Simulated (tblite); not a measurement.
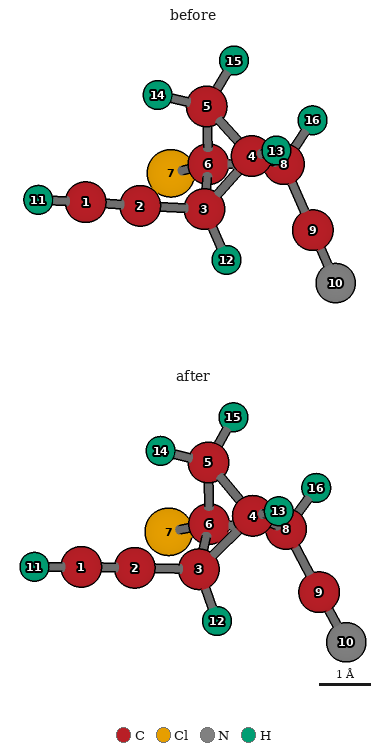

The structure of C₈H₆ClN before (top) and after (bottom) a relaxation, at one scale.

Style: ball-and-stick. Shown at a tilt.

All numbers below come from GFN2-xTB geometry optimisation, gas phase in tblite. 

### Summarise the run.

After 48 geometry steps the energy has fallen by 0.932 eV. The largest move after the best rigid fit is that of N10, 0.23 Å. Largest moves by element: N 0.23 Å, H 0.21 Å, C 0.14 Å, Cl 0.11 Å. Some distances before and after: C6–Cl7 1.599 → 1.746 Å, C3–C4 1.469 → 1.552 Å, C4–C8 1.488 → 1.550 Å, C4–C5 1.485 → 1.539 Å. Among the angles between lasting bonds that change: C6–C8–C9 111.2° → 118.8°, C9–C8–H16 117.7° → 110.1°, C2–C3–H12 116.7° → 110.5°.

Time and hardware: a run of the GFN2-xTB geometry optimisation behind this (16 atoms in its input) took 0.7 s of wall time on one thread of Intel Xeon, with a peak memory of 0.18 GiB. The host was shared with other jobs, which can slow a run.
